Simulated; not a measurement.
# Layer-resolved density of states of Sr/Ag(111)

The density of states of Sr/Ag(111), projected onto the atoms of each layer (PBE, 6 × 6 k-points in the plane). Symbols along the top name the layers, the dashed line is the Fermi level. The brightest or darkest 1 % of values share one colour.

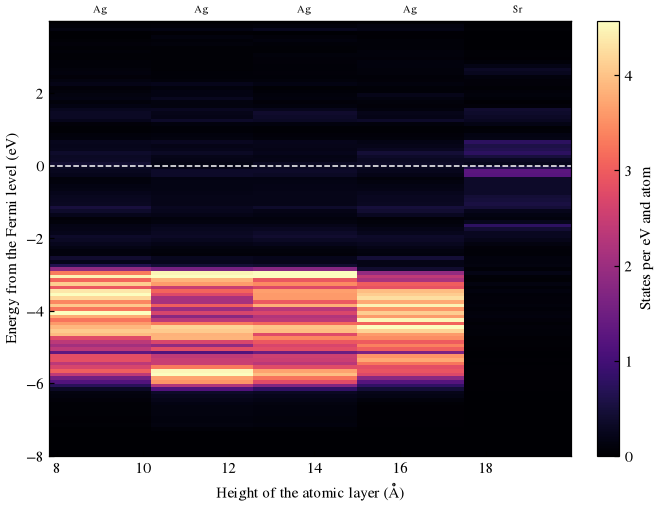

Within 1 eV of the Fermi level the Sr layer at 18.7 Å (one atom a cell, where full layers have four) has the most states, 0.50 per eV and atom, and the Ag layers at 11.4 and 13.8 Å the fewest, 0.20. There is one Sr atom to 29.0 Å² of surface. Sr sits on the upper face alone, in fcc hollows; whether it would rather sit elsewhere isn't told here. The lower face is bare.

Unless a measurement is named, the values are calculated.

Run time: 4.4 min on 4 threads of Intel Xeon Platinum 8259CL at 2.50GHz (Skylake/Cascade Lake), shared host (relaxation of atoms and DOS, PBE, SrAg16, 17 atoms, k-mesh 6×6×1, cutoff 420 eV).
